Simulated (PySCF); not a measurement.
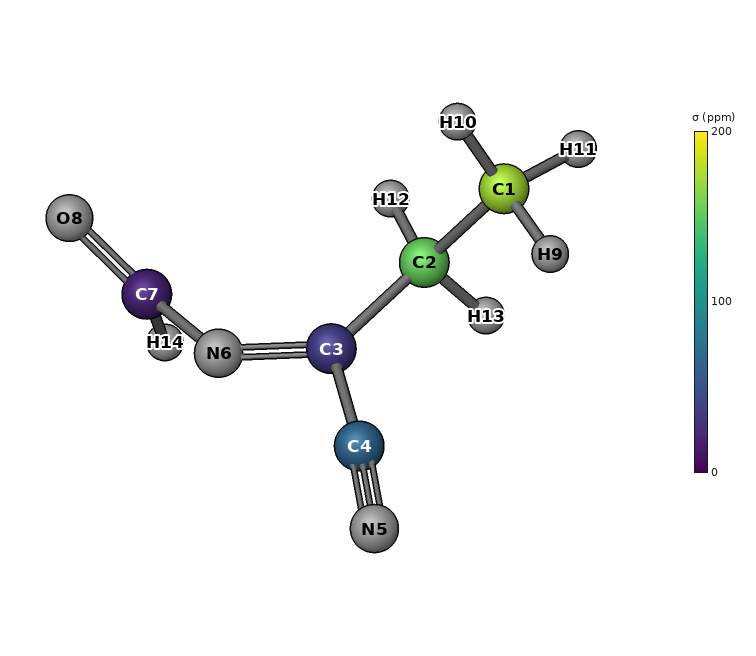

Atoms are coloured by their isotropic NMR shieldings (C only, the others grey). Geometry: a frame of a GFN2-xTB molecular-dynamics simulation, not a minimum. Method: GIAO PBE0/pcSseg-1 NMR shielding, non-relativistic, gas phase (PySCF 2.14.0).

Give the isotropic NMR shieldings of the C atoms atom by atom.

| atom | σ (ppm) |
| --- | --- |
| C1 | 172.3 |
| C2 | 153.4 |
| C3 | 36.0 |
| C4 | 64.9 |
| C7 | 20.2 |

The PBE0/pcSseg-1 NMR shielding run behind this (14 atoms in its input) needed 57 s of wall time on one thread (processor not recorded).
